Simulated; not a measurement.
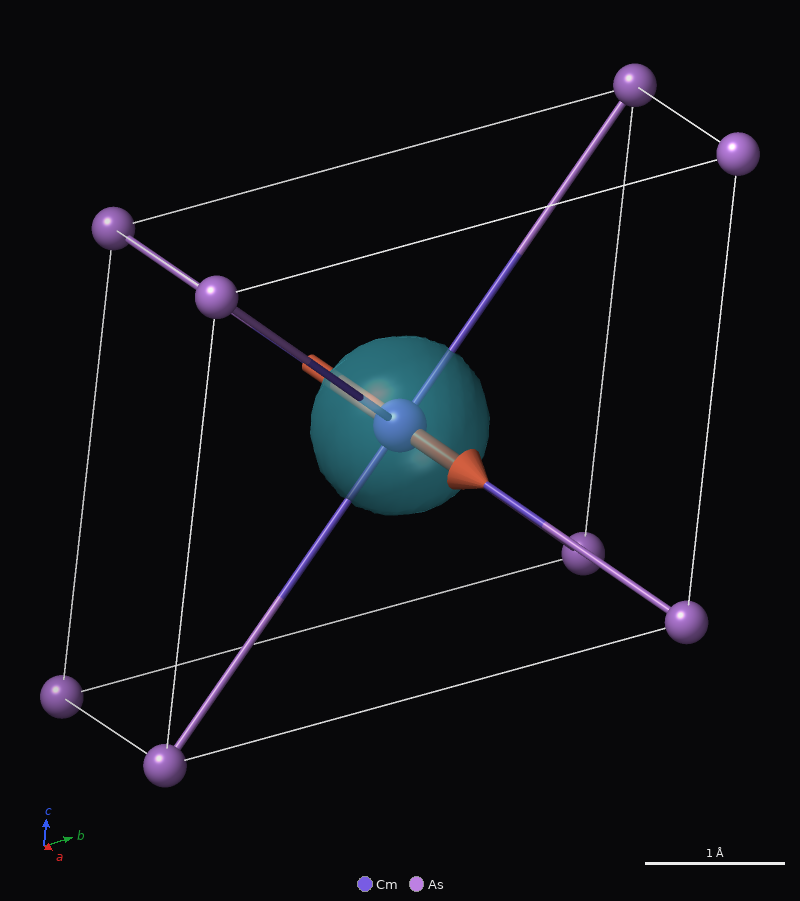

Figure. CmAs. Isosurface of the size of the magnetisation density at 1.5 e/Å³ (cyan), with the spin moments of the magnetic sites as arrows; seen slightly off an axis.

Space group Fm-3m; started from the rocksalt prototype; changed on purpose from its base cell (volume × 1.040); computed pressure about −2 GPa in this cell; the SCF solution may not be the lowest one; no Hubbard U on the f states.

Computed with an electronic-structure code, DFT PBE, spin-orbit coupling, plane waves, PAW.

Describe the magnetic structure.

Answer. Spin moments: Cm 5.8 μB. There is one magnetic site in the cell, along [1 1 −1] of the cell.

Time and hardware: a run of the PBE single point with spin-orbit coupling behind this took 43 s of wall time on 4 threads of Arm Neoverse V1. Shared host; development build.
